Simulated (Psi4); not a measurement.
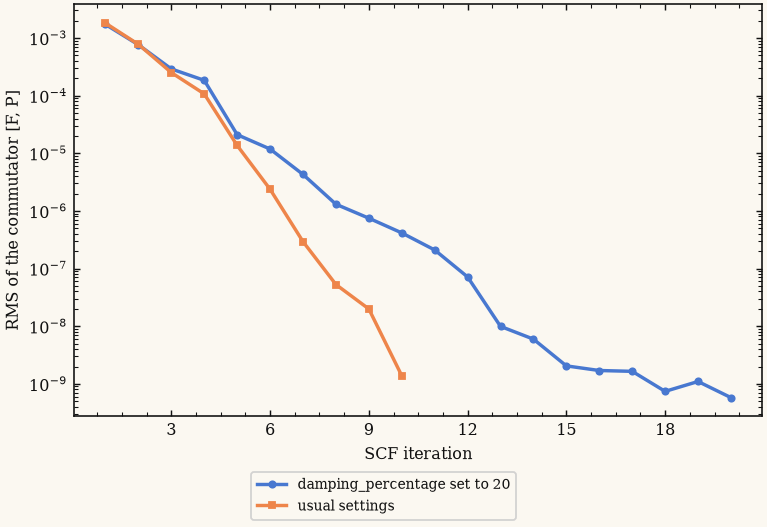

Two SCF runs that differ in one setting.
- system: HgH2
- method: Psi4 1.11, RHF QCISD, def2-TZVPP

Question: How did each SCF end?

Answer: “usual settings” converged in 10 iterations. “damping_percentage set to 20” converged in 20 iterations. Damping keeps part of the old density at each step, which slows an SCF that didn't need it. Both end at the same energy within 1 meV.

Run times: two timed runs behind this (inputs of 3 atoms) needed 15 s of wall time each, on one thread of Intel Xeon Platinum 8488C (Sapphire Rapids). The hosts were shared with other jobs, which can slow a run.
